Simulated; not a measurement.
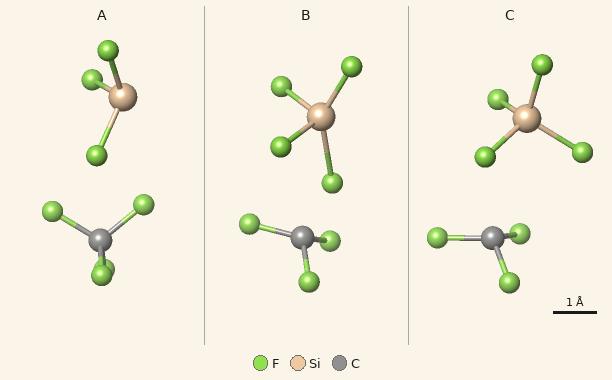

Three geometries of SiCF$_{7}$ (multiplicity 2): a saddle point and the two minima that it joins, in shuffled order. The picture is a ball-and-stick view, seen from a free direction. Sticks join atoms that are closer than about 1.2 times the sum of their covalent radii (a little more with hydrogen).

Stationary points at PBE0-D4/def2-TZVP, single-point energies with CCSD(T)/CBS, B3LYP-D4, BHLYP-D4, r2SCAN0-D4 (def2-TZVPP where no basis is named). The energies are electronic, without zero-point or thermal terms, and both ends are the minima reached downhill from the saddle, with any fragments still in contact. CCSD(T)/CBS stands for a frozen-core estimate: MP2 correlation extrapolated from def2-TZVPP and def2-QZVPP, CCSD(T) minus MP2 from the smaller set.

**Which frame is the transition state, what reaction does it lead through, and what barrier is to be expected?**

Frame B is the saddle point. Counted by bonded pieces, C holds CF₃ + SiF₄ and A holds CF₄ + SiF₃. From C over the saddle to A, a bond forms: C–F (3.31 → 1.69 → 1.32 Å). A bond breaks: F–Si (1.56 → 1.89 → 3.39 Å). The saddle has one imaginary mode, 751i cm⁻¹. With CCSD(T)/CBS the barrier is 72.0 kcal/mol from C and 37.1 kcal/mol from A, and A lies 34.9 kcal/mol above C.

```tsv
level	barrier from C (kcal/mol)	barrier from A (kcal/mol)	A less C (kcal/mol)
CCSD(T)/CBS	72.0	37.1	34.9
B3LYP-D4	61.5	27.4	34.1
BHLYP-D4	74.0	38.1	35.9
r2SCAN0-D4	66.6	32.5	34.1
```

Against CCSD(T)/CBS, BHLYP-D4 comes closest on the barrier from C (+2.0 kcal/mol) and B3LYP-D4 misses most (−10.5 kcal/mol).

Limits of the set-up: the start holds two separate molecules, 3.3 Å apart at their closest, whose relative position is a soft coordinate.

Wall-clock times with 9 atoms in the input, where recorded: B3LYP-D4/def2-TZVPP (3 runs), 7 to 8 s each on 4 threads; BHLYP-D4/def2-TZVPP (3 runs), 8 to 9.5 s each on 4 threads; r2SCAN0-D4/def2-TZVPP (3 runs), 11 to 13 s each on 4 threads; PBE0-D4/def2-TZVP vibrational analysis (3 runs), 77 s to 2.7 min each on one NVIDIA H100 GPU, with 4 threads. They ran on 4 threads of AMD EPYC 7R13, plus one NVIDIA H100 GPU for 3 of the runs. Each time covers all that its run computed. The hosts and some GPUs were shared, so the times are rough. The program was a development build.
